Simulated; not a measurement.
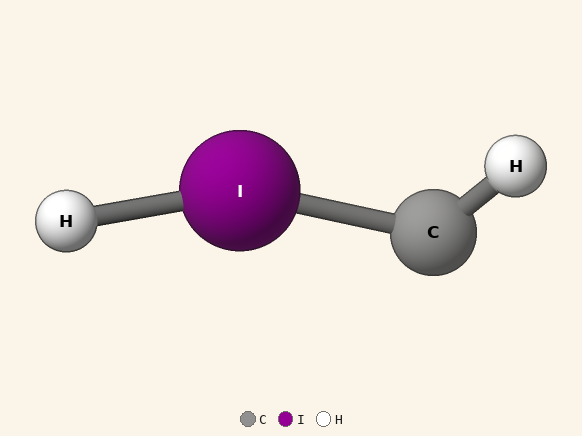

Starting geometry of the run.

The calculation was set up as follows.

```yaml
crystal:
  periodic: [false, false, false]
  atoms:
    - {symbol: C, position_ang: [-0.190840, 0.007262, -0.092076]}
    - {symbol: I, position_ang: [1.548079, -0.058883, 0.746950]}
    - {symbol: H, position_ang: [-0.825124, -0.876736, -0.094939]}
    - {symbol: H, position_ang: [2.937130, 0.516487, 1.540353]}
basis:
  gaussian: {orbitals: def2-SVP}
total_charge: 1
hamiltonian: {xc: pbe, dispersion: d4}
relax: {f_tol: 0.03, max_steps: 250}
```

Command:

```sh
dft run in.yaml --threads 2 --pin off --events-out ev --progress --plain --max-ram 4352MiB
```

What the program printed (its end):

```
590 factors; their error is unknown
mean field -9154.37884769 eV, -336.4172175919 hartree, gradient 1.6e-5 eV, S^2 0.000000; 1 other end points of the search recorded, 0 dependent functions left out
the calculation of the forces begins
reference -9154.37887187 eV, -336.4172184805 hartree; 16, 16 occupied and 34, 34 virtual orbitals, 590 factors
Total energy: -9154.42611565 eV, -336.4189546572 hartree
Atom 0 at    -0.035063     0.232207     0.149242 Å, force     0.002116    -0.002365    -0.001972 eV/Å
Atom 1 at     1.698818    -0.695132     0.856840 Å, force    -0.008719    -0.002540    -0.005604 eV/Å
Atom 2 at    -0.611671    -0.699884    -0.156463 Å, force     0.000802    -0.000899     0.002934 eV/Å
Atom 3 at     2.417161     0.750938     1.250668 Å, force     0.005801     0.005804     0.004642 eV/Å
Dipole moment:    -0.031140    -0.069297    -0.017856 e Å
```

Time and hardware: the run behind this (4 atoms in its input) took 7 s of wall time on 2 threads of Arm Neoverse V1. The host was shared, so the time is rough. The program was a development build.
